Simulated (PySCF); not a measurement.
C₄H₃ClN₂: NMR shielding calculation

- system: C₄H₃ClN₂
- method: GIAO X3LYP/pcSseg-1 NMR shielding, non-relativistic, gas phase (PySCF 2.14.0)

The geometry comes from this level: GFN2-xTB. Figures and captions count atoms from 1; the log counts them from 0 in places.

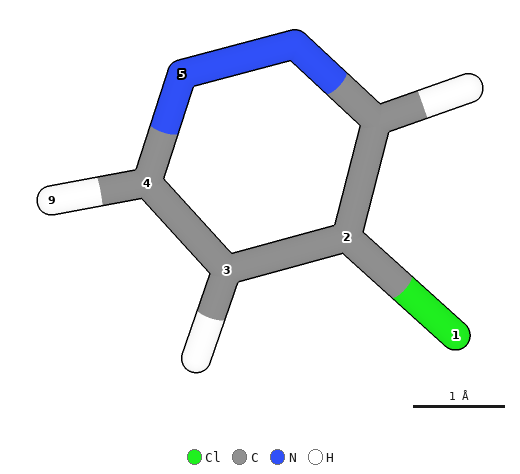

Fig. 1: The structure as given in the input (stick view, seen at a tilt; atoms are numbered from 1 in the order of the input). Bond lengths as drawn: C–C 1.38 to 1.40 Å, C–Cl 1.72 Å, C–H 1.08 Å, C–N 1.32 Å and N–N 1.30 Å.

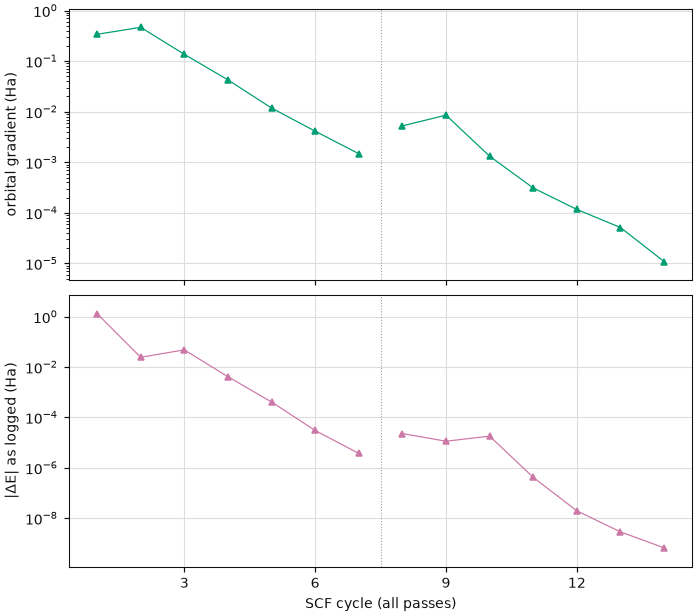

Fig. 2: Convergence of the self-consistent field: orbital gradient and size of the energy change against the SCF cycle. The dotted line marks the change from a coarse to the final integration grid. The first 7 cycles use a coarse grid, the final grid takes over at cycle 8, and the field converges after 14 cycles in all.

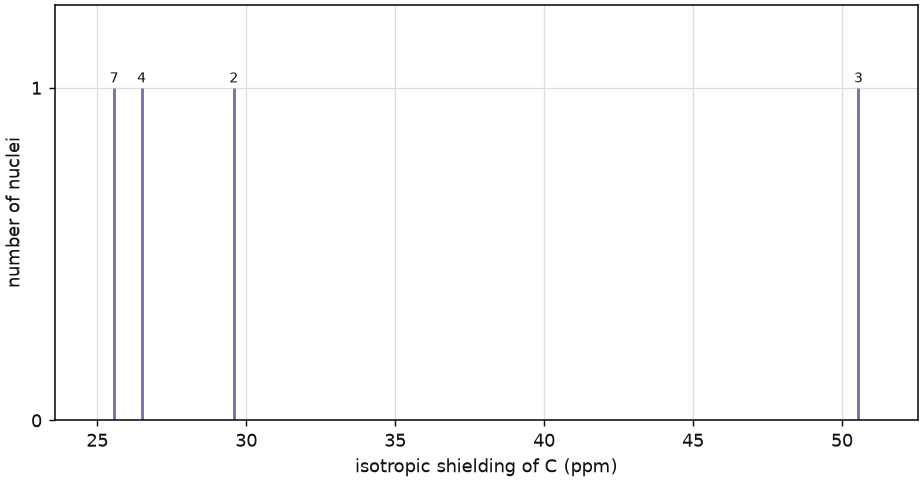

Fig. 3: Isotropic shieldings of the carbon nuclei in this fixed geometry, labelled by atom number; shielding grows to the right, so chemical shift grows to the left. The least shielded is C7 (25.6 ppm), the most shielded C3 (50.6 ppm).

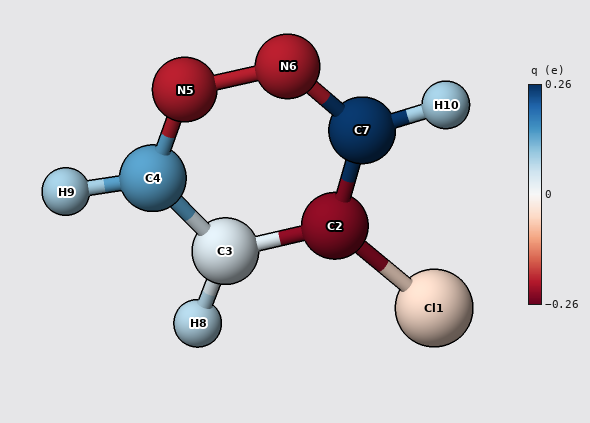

Fig. 4: Mulliken charges, as the colour of each atom (ball-and-stick view, seen at a tilt; atoms are numbered from 1 in the order of the input; Mulliken charges depend strongly on the basis). By element: Cl −0.05, C −0.23 to +0.25, N −0.20 and H +0.08 to +0.09 e.

These pictures come from the run below.

**Input file**
```
{"job": {"kind": "nmr", "xc": "X3LYP", "basis": "pcSseg-1", "pop": true}, "charge": 0, "multiplicity": 1}
Cl    -1.974388     1.847596    -0.015490
C     -0.789918     0.601250    -0.122174
C      0.560197     0.890230    -0.196747
C      1.420994    -0.203439    -0.280431
N      0.997373    -1.450954    -0.289555
N     -0.270305    -1.712196    -0.218765
C     -1.160145    -0.746759    -0.136716
H      0.927467     1.904022    -0.190684
H      2.491610    -0.071061    -0.342996
H     -2.194003    -1.054035    -0.081811
```

The first line tells a small driver script what to run in PySCF; the rest is the geometry in Å.

Run as:
```bash
OMP_NUM_THREADS=1 python <driver script> task.json out
```

**The program's output**
```
coarse grid: 9952 points
cycle   1  E = -723.6108680585  dE =  1.327e+00  |g| = 3.392e-01  |ddm| = 3.349e+00
cycle   2  E = -723.5865155385  dE =  2.435e-02  |g| = 4.666e-01  |ddm| = 1.046e+00
cycle   3  E = -723.6346396873  dE = -4.812e-02  |g| = 1.366e-01  |ddm| = 6.428e-01
cycle   4  E = -723.6387753374  dE = -4.136e-03  |g| = 4.265e-02  |ddm| = 1.374e-01
cycle   5  E = -723.6391859936  dE = -4.107e-04  |g| = 1.184e-02  |ddm| = 5.149e-02
cycle   6  E = -723.6392163090  dE = -3.032e-05  |g| = 4.124e-03  |ddm| = 1.509e-02
cycle   7  E = -723.6392200367  dE = -3.728e-06  |g| = 1.479e-03  |ddm| = 4.916e-03
final grid: 94680 points
cycle   8  E = -723.6859207585  dE = -2.289e-05  |g| = 5.247e-03  |ddm| = 2.978e-02
cycle   9  E = -723.6859094206  dE =  1.134e-05  |g| = 8.563e-03  |ddm| = 1.639e-02
cycle  10  E = -723.6859274977  dE = -1.808e-05  |g| = 1.321e-03  |ddm| = 1.012e-02
cycle  11  E = -723.6859279145  dE = -4.168e-07  |g| = 3.109e-04  |ddm| = 1.427e-03
cycle  12  E = -723.6859279340  dE = -1.956e-08  |g| = 1.169e-04  |ddm| = 4.415e-04
cycle  13  E = -723.6859279369  dE = -2.861e-09  |g| = 5.134e-05  |ddm| = 1.552e-04
cycle  14  E = -723.6859279376  dE = -6.655e-10  |g| = 1.090e-05  |ddm| = 5.683e-05
converged SCF energy = -723.6859279376

GIAO shielding tensors (ppm)
atom      isotropic    diamagn.    paramagn.     s11        s22        s33       span
  0 Cl     703.764    1146.622    -442.859    556.450    586.722    968.119    411.669
  1 C       29.583     257.637    -228.054    -72.600     31.792    129.556    202.157
  2 C       50.554     252.366    -201.812    -59.709     52.498    158.874    218.582
  3 C       26.487     250.365    -223.878    -98.359     40.276    137.544    235.902
  4 N     -201.049     323.212    -524.261   -645.454   -208.947    251.255    896.709
  5 N     -212.328     322.975    -535.304   -650.052   -217.034    230.102    880.154
  6 C       25.565     246.806    -221.241    -94.339     43.738    127.295    221.634
  7 H       24.503      31.185      -6.683     20.995     22.196     30.317      9.322
  8 H       22.515      29.296      -6.782     19.689     19.894     27.962      8.273
  9 H       22.373      29.503      -7.130     18.239     19.332     29.549     11.310
```

**Key numbers**

```tsv
quantity	value
outcome	converged
total energy	−723.685928 hartree
HOMO	−6.79 eV
LUMO	−1.84 eV
dipole moment	3.09 D
isotropic shielding, Cl	703.8 ppm
isotropic shielding, C	25.6 to 50.6 ppm
isotropic shielding, N	−212.3 to −201.0 ppm
isotropic shielding, H	22.4 to 24.5 ppm
hardware	1 CPU thread, shared host
wall time	20 s
peak memory	0.72 GiB
```

**Remarks**

Settings chosen away from the usual ones: X3LYP/pcSseg-1.

Hardware: one thread of Intel Xeon Platinum 8259CL. The machine was shared with other jobs.
